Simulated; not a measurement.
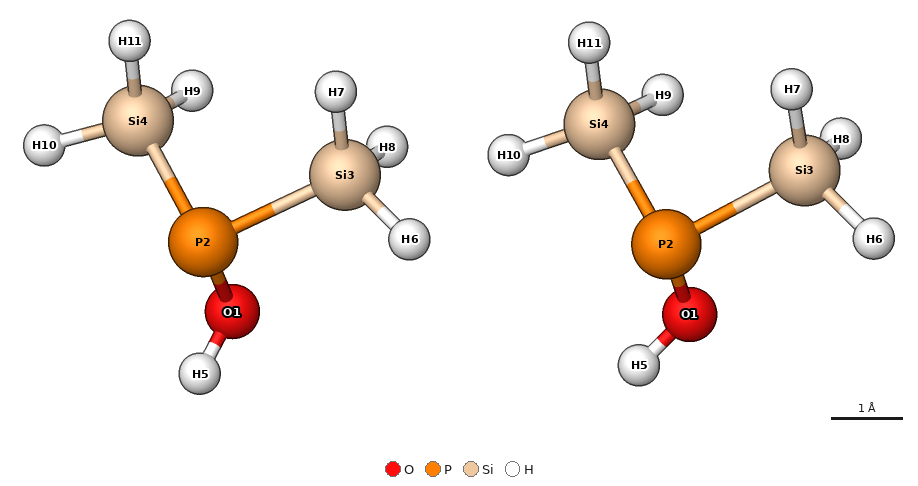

Two geometries of Si2PH7O, drawn at one scale. One is the start of a relaxation, the other its converged end. The picture is a ball-and-stick view, seen at a tilt.

All numbers below come from RKS r2SCANh/STO-3G. (no spin polarisation; force threshold 0.015 eV/Å; at most 40 steps)

Question: Which of the two is the end point?

Answer: The left one is the relaxed one. The run was meant to prepare an end point of a later path (torsion) calculation, from a guessed geometry; whether the relaxed structure still is that end point isn't judged here. The energy falls by 119.7 kJ/mol in 8 accepted moves (10 points after the start). Largest force component: 6.9 eV/Å at the start, 0.0061 eV/Å at the end. The line search rejected the trial steps at points 3, 9 of the run, counted from 0. H5 moves most after the best rigid fit: 0.35 Å. Largest moves by element: H 0.35 Å, O 0.23 Å, Si 0.08 Å, P 0.07 Å. Some distances before and after: O1–P2 1.559 → 1.766 Å, Si4–H9 1.564 → 1.445 Å, Si3–H7 1.517 → 1.443 Å, Si3–H6 1.514 → 1.443 Å. Among the angles between lasting bonds that change: P2–O1–H5 114.0° → 100.5°, O1–P2–Si4 103.9° → 97.5°, P2–Si4–H9 108.6° → 113.4°. Among other motions, groups turn about O1–P2 by about 30°. Cost: 49 s on 1 thread of AMD EPYC 7R43 64-Core Processor (Zen 3) (shared host), peak memory 0.16 GiB.

Limits of the set-up: STO-3G is a minimal basis, so the numbers are rough.
